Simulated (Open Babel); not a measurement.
# Run report: AlPH3F, symmetry calculation

The run: symmetry calculation of AlPH3F, SMILES [F][AlH][PH2]. Method and program: molecular mechanics, charge models and file handling by Open Babel (Open Babel 3.2.1).

The geometry comes from this level: GFN2-xTB.

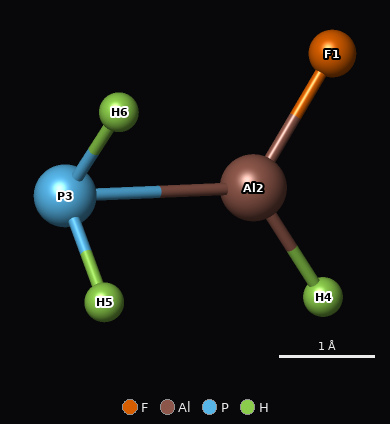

Fig. 1: The input geometry (ball-and-stick view, seen at a tilt; atoms are numbered from 1 in the order of the input). Sticks mark near contacts.

The input (mol.xyz):
```
6
molecule
F     -1.700650    -1.097640     0.909700
Al    -0.403630    -0.822590    -0.077220
P      1.207550     0.754230     0.441160
H     -0.469760    -1.737580    -1.302340
H      1.183630     1.294500    -0.847460
H      0.182860     1.609070     0.876150
```

Machine: 1 thread of Intel Xeon @ 2.90GHz (Ice Lake), 192 GiB of memory available, shared host.

Command:
```bash
obsym mol.xyz
```

What the program printed:
```
Point Group: C1
6
molecule
F         -1.70065       -1.09764        0.90970
Al        -0.40363       -0.82259       -0.07722
P          1.20755        0.75423        0.44116
H         -0.46976       -1.73758       -1.30234
H          1.18363        1.29450       -0.84746
H          0.18286        1.60907        0.87615
```

Results in brief:

- outcome: converged
- peak memory: 0.068 GiB

Run time: the Open Babel run behind this (6 atoms in its input) took 0.04 s on one thread of Intel Xeon Platinum 8375C (Ice Lake). The machine was shared, so the time is rough.
